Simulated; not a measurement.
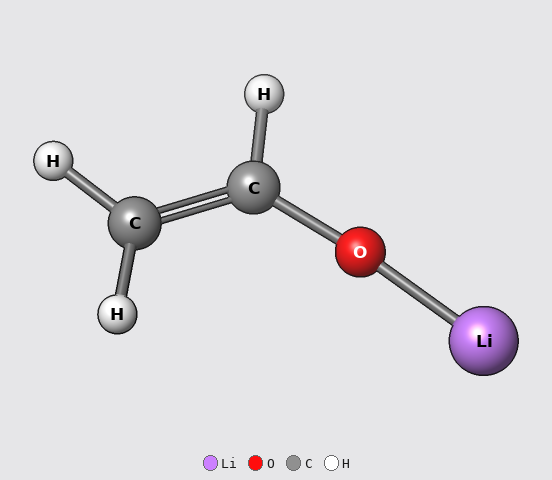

The computed structure is the end point of a PBE0-D4/def2-TZVP optimisation. No frequency run is at hand to confirm it as a minimum. Method: RKS PBE0-D4/def2-TZVPP.

What does the calculation give?

The species is C2H3LiO (`[Li][O]C=C`).
- HOMO energy (Kohn–Sham orbital): −4.94 eV
- LUMO energy (Kohn–Sham orbital): −1.21 eV
- HOMO–LUMO gap: 3.73 eV
- dispersion correction: −7.8 kJ/mol

Cost: the PBE0-D4/def2-TZVPP run behind this (7 atoms in its input) took 1.6 s on 2 threads of Arm Neoverse V2. The host was shared, so the time is rough. The program was a development build.
